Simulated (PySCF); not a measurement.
The calculation's input:

```
{"job": {"kind": "nmr", "xc": "PBE0", "basis": "pcSseg-1"}, "charge": 0, "multiplicity": 1}
Ge    -0.099138     0.113794     0.008993
Si     1.601036     0.671228    -1.566358
Si     0.926569    -0.299111     2.121354
Si    -1.180963    -1.886725    -0.706666
C     -1.405214     1.580706     0.160484
H      2.586261    -0.448565    -1.675654
H      2.327410     1.906656    -1.134691
H      1.008299     0.920156    -2.917926
H      1.672660     0.909188     2.593808
H     -0.109507    -0.644791     3.144770
H      1.887109    -1.440222     2.011115
H     -1.887628    -1.663022    -2.006983
H     -0.173095    -2.976182    -0.891870
H     -2.187365    -2.333897     0.306853
H     -1.885117     1.762487    -0.811804
H     -0.903797     2.503192     0.486636
H     -2.180845     1.320568     0.895055
```

Command:

```sh
OMP_NUM_THREADS=1 python cluster_run.py task.json out
```

Geometry: PBE0-D3(BJ)/def2-SVP.

Level of theory: PySCF 2.14.0, PBE0/pcSseg-1, SCF density, gas phase, non-relativistic.

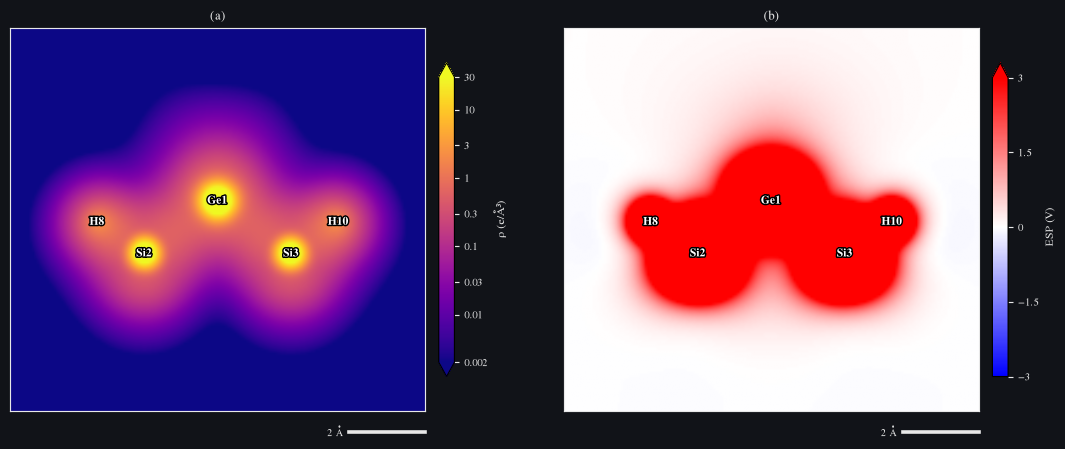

CH12GeSi3. (a) total electron density; (b) molecular electrostatic potential on the plane of atoms Ge1, Si2 and H8.

Describe what can be read from this map.

Answer.
- The plane passes through Ge, Si and H nuclei.
- Si–Ge (2.38 Å): ρ at the midpoint is about 0.59 e/Å³.
- Si–H (1.50 Å): ρ at the midpoint is about 0.76 e/Å³.
- The potential has no marked negative region in this plane.

Timing: the PBE0/pcSseg-1 NMR shielding run behind this (17 atoms in its input) needed 40 s (wall time) on one thread of Arm Neoverse V2, with a peak memory of 1.1 GiB. The host was shared with other jobs, which can slow a run.
